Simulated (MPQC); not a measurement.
**CH2I2 (diiodomethane): a first try and a second**

Aim: energy and gradient of CH2I2 (diiodomethane) at MP2/STO-3G.

The results are computed with MPQC 2.3.1.

## 1. Starting point

CH2I2: 5 atoms, total charge 0, spin state singlet. SMILES: `ICI`. The shape is that of a PBE0-D4/def2-TZVP optimisation.

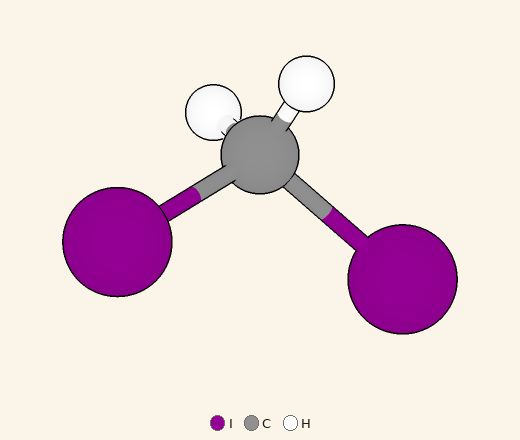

The structure, seen from a chosen angle (iodine purple, carbon grey, hydrogen white).

## 2. Try one

Input file mol.in:

```
molecule<Molecule>: (
  symmetry = auto
  unit = angstrom
  { atoms geometry } = {
    I  [ -0.649400 -0.998600 1.624400 ]
    C  [ -0.133200 0.090700 -0.122200 ]
    I  [ 1.923900 0.045000 -0.642100 ]
    H  [ -0.403500 1.126400 0.047700 ]
    H  [ -0.688000 -0.337100 -0.949100 ]
  }
)
basis<GaussianBasisSet>: (
  name = "STO3-G"
  molecule = $:molecule
  basisdir = "."
  puream = yes
)
mpqc: (
  checkpoint = no
  savestate = no
  restart = no
  do_energy = yes
  do_gradient = yes
  optimize = no
  mole<MBPT2>: (
    molecule = $:molecule
    basis = $:basis
    memory = 1000000000
    method = mp
    nfzc = 37
    reference<CLHF>: (
      molecule = $:molecule
      basis = $:basis
      total_charge = 0
      memory = 1000000000
      print_evals = yes
      maxiter = 73
    )
  )
)
```

On the command line:

```sh
$ mpqc -o mol.out mol.in
```

Standard output:

```text
MPQC: Massively Parallel Quantum Chemistry
                                   Version 2.3.1

  Using IntegralV3 by default for molecular integrals evaluation

  Molecule: setting point group to c1
  GaussianBasisSet::count_shells_ couldn't find ":basis:iodine:STO3-G":
  PrefixKeyVal: error: "The keyword was not found."
    prefix:
      "basis"
    keyval:
    ParsedKeyVal: error: "The keyword was not found."
ERROR: EXCEPTION RAISED:
GaussianBasisSet::count_shells_ -- couldn't find the basis set
terminate called after throwing an instance of 'std::runtime_error'
```

Wall time 0.12 s (1 thread of Intel Xeon Platinum 8259CL at 2.50GHz (Skylake/Cascade Lake), shared host).

## 3. What went wrong

The input was rejected.

The telling line is `GaussianBasisSet::count_shells_ -- couldn't find the basis set`. Cause: the input names a basis that the program doesn't know. To mend it: basis set STO-3G in place of STO3-G.

## 4. The mended input

Input file mol.in:

```
molecule<Molecule>: (
    symmetry = auto
    unit = angstrom
    { atoms geometry } = {
        I  [ -0.649400    -0.998600     1.624400 ]
        C  [ -0.133200     0.090700    -0.122200 ]
        I  [ 1.923900     0.045000    -0.642100 ]
        H  [ -0.403500     1.126400     0.047700 ]
        H  [ -0.688000    -0.337100    -0.949100 ]
    }
)
basis<GaussianBasisSet>: (
    name = "STO-3G"
    molecule = $:molecule
    basisdir = "."
    puream = yes
)
mpqc: (
    checkpoint = no
    savestate = no
    restart = no
    do_energy = yes
    do_gradient = yes
    optimize = no
    mole<MBPT2>: (
        molecule = $:molecule
        basis = $:basis
        memory = 1000000000
        method = mp
        nfzc = 37
        reference<CLHF>: (
            molecule = $:molecule
            basis = $:basis
            total_charge = 0
            memory = 1000000000
            print_evals = yes
            maxiter = 80
        )
    )
)
```

The basis set STO-3G is read from a file made from the Basis Set Exchange's data (not shown).

On the command line:

```sh
$ mpqc -o mol.out mol.in
```

Standard output:

```text
MPQC: Massively Parallel Quantum Chemistry
[...]
  CLSCF::init: total charge = 0
[...]
  nbasis = 61
[...]
  iter     1 energy = -13739.2878476792 delta = 4.56867e-01
[...]
  LUMO is    58   A =   0.244784
  total scf energy = -13739.9460389240
[...]
  MP2 correlation energy [au]:         -0.078032100518
  MP2 energy [au]:                   -13740.024071024542
[...]
Value of the MolecularEnergy: -13740.0240710245
  Gradient of the MolecularEnergy:
      1    0.0071139251
      2    0.0070603243
      3   -0.0123965016
      4   -0.0144281967
      5    0.0105938431
      6   -0.0114552112
      7   -0.0143941515
      8   -0.0016727913
      9    0.0065677098
     10    0.0092317642
     11   -0.0163388092
     12    0.0029521375
[...]
        symmetry = c1
[...]
```

Run time: 19 s. Hardware: 1 thread of Intel Xeon Platinum 8259CL at 2.50GHz (Skylake/Cascade Lake), shared host; peak memory 0.16 GiB.

## 5. What came out

Level: MP2/STO-3G.

```
                                    quantity            value
                                total energy  -13740.02407 Eh
         HOMO energy (Hartree–Fock orbitals)         -7.40 eV
         LUMO energy (Hartree–Fock orbitals)          6.66 eV
       HOMO–LUMO gap (Hartree–Fock orbitals)         14.06 eV
correlation energy (37 core orbitals frozen)        -78.0 mEh
                    largest force on an atom       1.093 eV/Å
```

The largest force is 1.09 eV/Å: the shape isn't a stationary point for this species at this level. Relativity is left out although the molecule holds a heavy atom.
